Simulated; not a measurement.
# Calculations on C2H6Cl2Si

### Relaxation

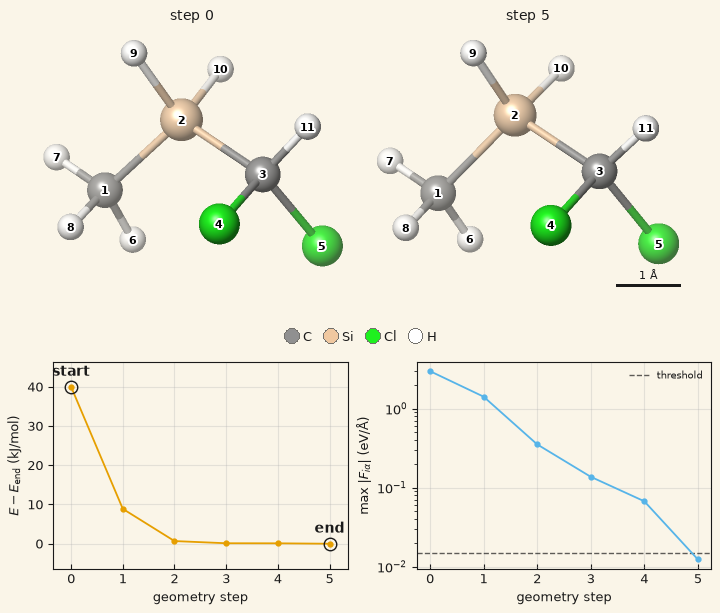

First and last geometry of a relaxation of C2H6Cl2Si, with the history of the run. A ball-and-stick model, seen from a free direction.

The run was meant to prepare an end point of a later path (torsion) calculation, from a guessed geometry; whether the relaxed structure still is that end point isn't judged here.

Computed with RKS PBE0/def2-mTZVP.

The input:
```yaml
crystal:
  periodic: [false, false, false]
  atoms:
    - { symbol: C, position_ang: [-0.9233, 1.0791, 0.5092] }
    - { symbol: Si, position_ang: [0.4954, -0.0029, 0.554] }
    - { symbol: C, position_ang: [0.5869, -1.1443, -0.8964] }
    - { symbol: Cl, position_ang: [-0.7402, -2.1848, -0.9493] }
    - { symbol: Cl, position_ang: [0.757, -0.2231, -2.4099] }
    - { symbol: H, position_ang: [-0.9533, 1.7743, -0.3952] }
    - { symbol: H, position_ang: [-0.9672, 1.7832, 1.3762] }
    - { symbol: H, position_ang: [-1.8681, 0.5728, 0.4783] }
    - { symbol: H, position_ang: [0.4592, -0.7547, 1.87] }
    - { symbol: H, position_ang: [1.7308, 0.8359, 0.6776] }
    - { symbol: H, position_ang: [1.4881, -1.7925, -0.7938] }
basis:
  gaussian: { orbitals: def2-mTZVP }
hamiltonian:
  xc: pbe0
relax:
  f_tol: 0.015
  max_steps: 40
```

Launched with:
```bash
dft run input.yaml --threads 2 --pin off --max-ram 3072MiB --backend cpu --events-out ev --progress --plain --runs-dir out
```

> Did the run converge, and what did it change?

It converged. The atom that moves furthest after the best rigid fit is Si2 (0.092 Å). Largest moves by element: Si 0.092 Å, Cl 0.084 Å, H 0.081 Å, C 0.080 Å. Near-neighbour distances that change, for instance: C3–Cl4 1.687 → 1.798 Å, C1–Si2 1.785 → 1.865 Å, Si2–C3 1.848 → 1.910 Å, C1–H6 1.141 → 1.092 Å. Bond angles that change, for instance: H9–Si2–H10 103.0° → 109.1°, C3–Si2–H9 112.1° → 106.2°, H6–C1–H7 103.3° → 107.9°. The energy falls by 40.0 kJ/mol in 5 geometry steps. Largest force component: 3 eV/Å at the start, 0.012 eV/Å at the end. Cost: 11 s on 2 threads of AMD EPYC 9R45 96-Core Processor (Zen 5) (shared host), peak memory 0.32 GiB.

```tsv
step	E − E(0), kJ/mol	largest force component, eV/Å
0	0.00	2.9866
1	-31.10	1.4198
2	-39.30	0.3535
3	-39.86	0.1375
4	-39.88	0.0673
5	-39.98	0.0124
```

### Relaxation

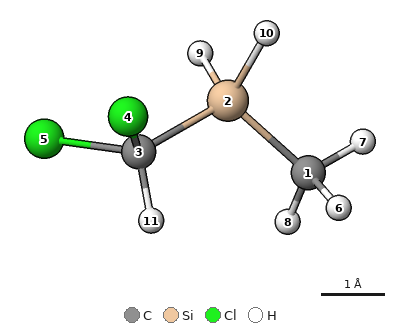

Starting structure of C2H6Cl2Si. A ball-and-stick model, seen at a tilt.

The run was meant to prepare an end point of a later path (torsion) calculation, from a guessed geometry; whether the relaxed structure still is that end point isn't judged here.

Computed with RKS PBE0/def2-mTZVP.

Input file:
```yaml
crystal:
  periodic: [false, false, false]
  atoms:
    - { symbol: C, position_ang: [-0.9233, 1.0791, 0.5092] }
    - { symbol: Si, position_ang: [0.4954, -0.0029, 0.554] }
    - { symbol: C, position_ang: [0.5869, -1.1443, -0.8964] }
    - { symbol: Cl, position_ang: [1.97525, -0.86784, -1.81438] }
    - { symbol: Cl, position_ang: [0.47893, -2.84048, -0.36768] }
    - { symbol: H, position_ang: [-0.9533, 1.7743, -0.3952] }
    - { symbol: H, position_ang: [-0.9672, 1.7832, 1.3762] }
    - { symbol: H, position_ang: [-1.8681, 0.5728, 0.4783] }
    - { symbol: H, position_ang: [0.4592, -0.7547, 1.87] }
    - { symbol: H, position_ang: [1.7308, 0.8359, 0.6776] }
    - { symbol: H, position_ang: [-0.27821, -0.94634, -1.57112] }
basis:
  gaussian: { orbitals: def2-mTZVP }
hamiltonian:
  xc: pbe0
relax:
  f_tol: 0.015
  max_steps: 40
output:
  orbitals: {}
```

Run as
```bash
dft run input.yaml --threads 2 --pin off --max-ram 3072MiB --backend cpu --events-out ev --progress --plain --runs-dir out
```

### What does the optimiser find from here?

The energy falls by 0.556 eV in 14 accepted moves (15 points after the start). Largest force component: 3 eV/Å at the start, 0.0093 eV/Å at the end. The line search rejected the trial step at point 12 of the run, counted from 0. The largest move after the best rigid fit is that of Cl5, 1.23 Å. By element the largest moves are Cl 1.23 Å, H 0.89 Å, Si 0.24 Å, C 0.23 Å. Near-neighbour distances that change, for instance: C3–Cl4 1.687 → 1.795 Å, C1–Si2 1.785 → 1.870 Å, Si2–C3 1.848 → 1.909 Å, C1–H6 1.141 → 1.093 Å. Bond angles that change, for instance: H9–Si2–H10 103.0° → 109.9°, C3–Si2–H9 112.1° → 106.4°, Si2–C3–H11 109.1° → 113.8°. Among other motions, groups turn about Si2–C3 by about 60°.

The structure at the end:

```xyz
11

C    -1.0774    0.9706    0.6410
Si    0.6165    0.1921    0.4990
C     0.6654   -1.0478   -0.9521
Cl    2.3076   -1.7627   -1.0774
Cl   -0.5833   -2.3211   -0.7222
H    -1.3450    1.5223   -0.2635
H    -1.1039    1.6757    1.4762
H    -1.8456    0.2149    0.8170
H     0.9861   -0.5713    1.7166
H     1.6571    1.2143    0.2064
H     0.4588   -0.5983   -1.9204
```

After the run, drawn alike:

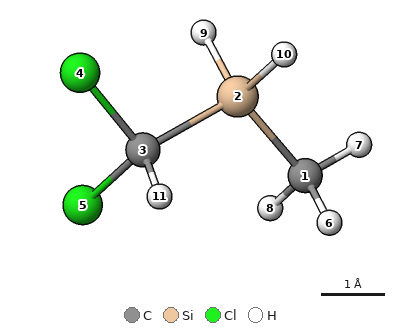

### Path

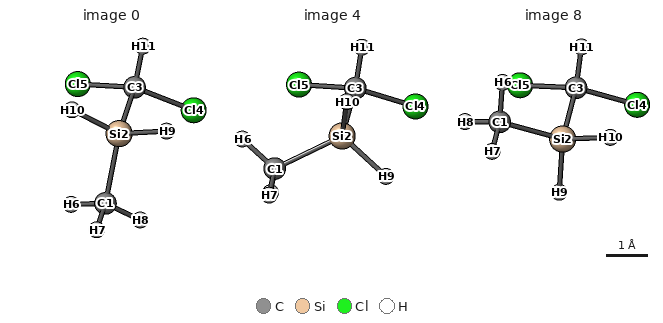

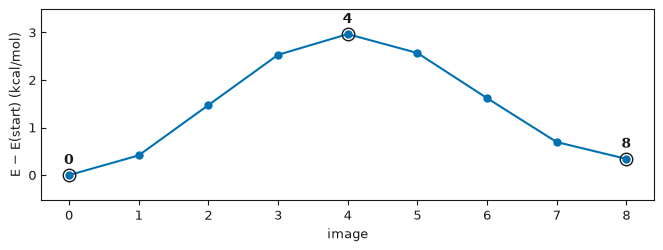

A nudged-elastic-band calculation for C2H6Cl2Si. Images are numbered from 0 (start) to 8 (end). The picture is a ball-and-stick view, seen from a free direction.

Level of theory: RKS PBE0/def2-mTZVP.

Input
```yaml
crystal:
  periodic: [false, false, false]
  atoms:
    - { symbol: C, position_ang: [-0.974988, 1.138961, 0.500717] }
    - { symbol: Si, position_ang: [0.526465, 0.040138, 0.629551] }
    - { symbol: C, position_ang: [0.630616, -1.13986, -0.869018] }
    - { symbol: Cl, position_ang: [-0.815177, -2.207326, -0.918103] }
    - { symbol: Cl, position_ang: [0.792034, -0.192696, -2.389511] }
    - { symbol: H, position_ang: [-0.939635, 1.748166, -0.404316] }
    - { symbol: H, position_ang: [-1.030157, 1.814008, 1.358294] }
    - { symbol: H, position_ang: [-1.893161, 0.549137, 0.478344] }
    - { symbol: H, position_ang: [0.484962, -0.825321, 1.838739] }
    - { symbol: H, position_ang: [1.792936, 0.820331, 0.633761] }
    - { symbol: H, position_ang: [1.491405, -1.802537, -0.837758] }
basis:
  gaussian: { orbitals: def2-mTZVP }
hamiltonian:
  xc: pbe0
neb:
  order_check: false
  images: 7
  f_tol: 0.05
  max_iterations: 60
  initial_path: idpp
  final_atoms:
    - { symbol: C, position_ang: [-0.75760751, 1.38977938, 0.42442515] }
    - { symbol: Si, position_ang: [0.28191337, -0.1410488, 0.692299] }
    - { symbol: C, position_ang: [0.56170709, -1.05914776, -0.95822499] }
    - { symbol: Cl, position_ang: [1.57918975, -2.51090828, -0.6740819] }
    - { symbol: Cl, position_ang: [-1.01677095, -1.50448073, -1.69543377] }
    - { symbol: H, position_ang: [-0.27241378, 2.09268356, -0.25725373] }
    - { symbol: H, position_ang: [-0.92079677, 1.91008936, 1.37199679] }
    - { symbol: H, position_ang: [-1.73518766, 1.13544133, 0.00993115] }
    - { symbol: H, position_ang: [-0.37247529, -1.1097197, 1.60620502] }
    - { symbol: H, position_ang: [1.6334034, 0.20802112, 1.20695927] }
    - { symbol: H, position_ang: [1.08433836, -0.46770848, -1.70612199] }
```

Launched with:
```bash
dft run input.yaml --threads 2 --pin off --max-ram 3072MiB --backend cpu --events-out ev --progress --plain --runs-dir out
```

> Describe the mechanism and the energy profile.

The motion is a rotation about the Si2–C3 bond by about 120°. No bond forms or breaks between the ends. Among the angles between lasting bonds that change up to the highest image: Si2–C3–Cl5 110.0° → 112.3°. Forward barrier 2.97 kcal/mol, backward barrier 2.62 kcal/mol, with image 4 at the top; the reaction energy is +0.34 kcal/mol. The band converged in 5 iterations, with a climbing image at the top. At the top, the vibrational analysis gives one imaginary mode (70i cm⁻¹), as a transition state must have.

The run took 62 s on 2 threads of AMD EPYC 9R45 96-Core Processor (Zen 5), with other jobs on the host, peak memory 0.32 GiB.
